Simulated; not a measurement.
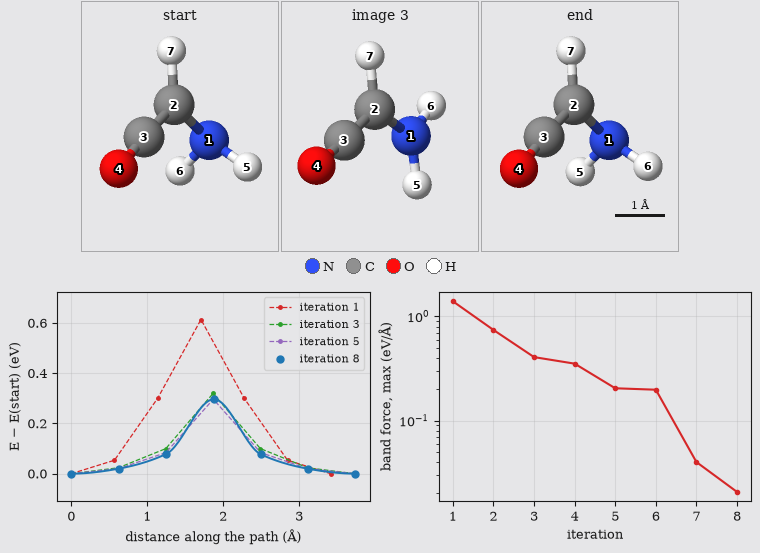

A search for the minimum-energy path of C2H3NO by the nudged elastic band. Images are numbered from 0 (start) to 6 (end). The plot follows the band through its iterations. The picture is a ball-and-stick view, seen from a free direction.

Method: RKS PBE-D4/def2-SVP. Settings: 5 movable images; climbing image; force threshold 0.03 eV/Å; iteration limit 60; starting path by image-dependent pair potential.

Question: Did the band converge, and can the barrier be trusted?

Answer: The run is converged, with reservations. The band converged in 8 iterations. The largest component of the band force went from 1.4 to 0.021 eV/Å. The climbing image converged on the top of the path. Its vibrational analysis gives 2 imaginary modes over 30i cm⁻¹, so it isn't confirmed as a transition state. The first iteration put the highest image at 0.614 eV. The barrier is about 0.297 eV in both directions, with image 3 at the top; the ends have the same energy.

Wall times: PBE-D4/def2-SVP vibrational analysis, 23 s; PBE-D4/def2-SVP path search (7 atoms), 36 s. They ran on one thread (processor not recorded). The times give a sense of scale, and aren't a controlled comparison. The program was a development build.
